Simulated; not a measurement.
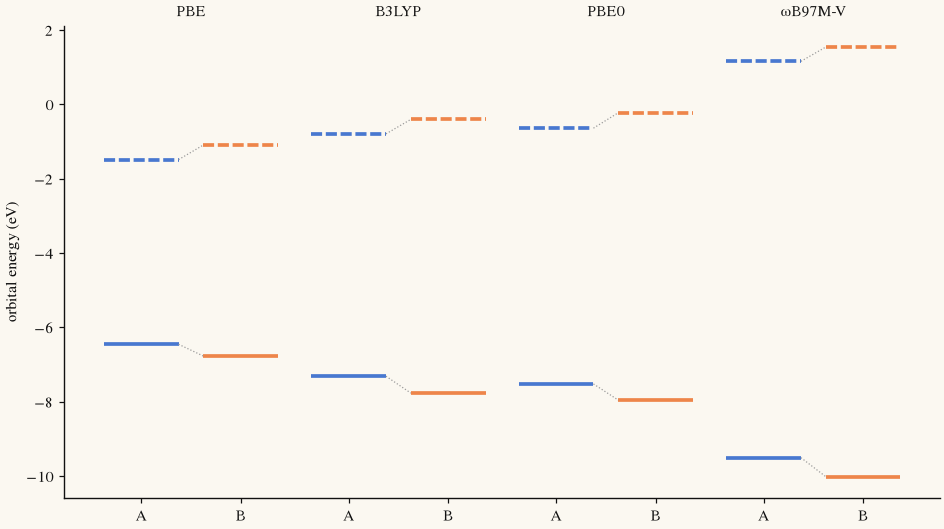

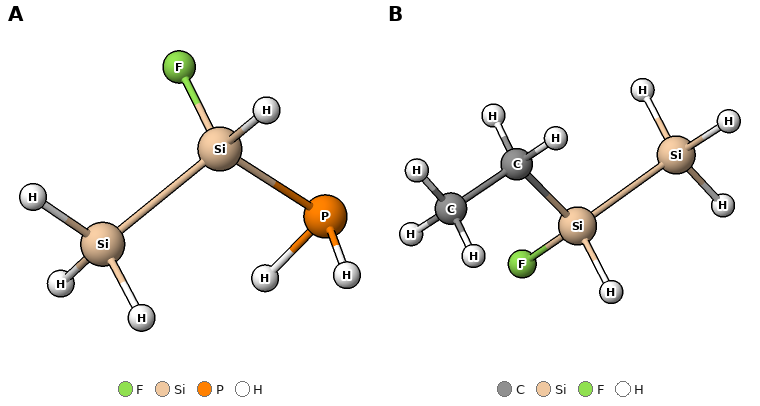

One change: A, Si₂PH₆F (SMILES F[Si@@H]([SiH3])P), becomes B, C₂H₉FSi₂ (SMILES CC[Si@@H](F)[SiH3]). PH₂ on Si is replaced by C₂H₅. HOMO (solid) and LUMO (dashed) computed in def2-TZVPP at PBE0-D4/def2-TZVP geometries, both minima by their frequencies, gas phase. Empty levels above zero depend strongly on the basis.

Question: What does the change do to HOMO and LUMO?

Answer: PBE: the HOMO falls by 0.32 eV, the LUMO rises by 0.40 eV, and the separation goes from 4.97 to 5.68 eV. B3LYP: the HOMO falls by 0.46 eV, the LUMO rises by 0.39 eV, and the separation goes from 6.52 to 7.36 eV. PBE0: the HOMO falls by 0.44 eV, the LUMO rises by 0.42 eV, and the separation goes from 6.88 to 7.73 eV. ωB97M-V: the HOMO falls by 0.51 eV, the LUMO rises by 0.39 eV, and the separation goes from 10.66 to 11.56 eV.

Question: Do the functionals agree on the effect?

Answer: They agree on the direction for both levels; the HOMO shift lies between −0.51 and −0.32 eV and the LUMO shift between 0.39 and 0.42 eV, while the separations themselves differ by up to 5.9 eV between functionals.

Caveats: one conformer of each flexible molecule.
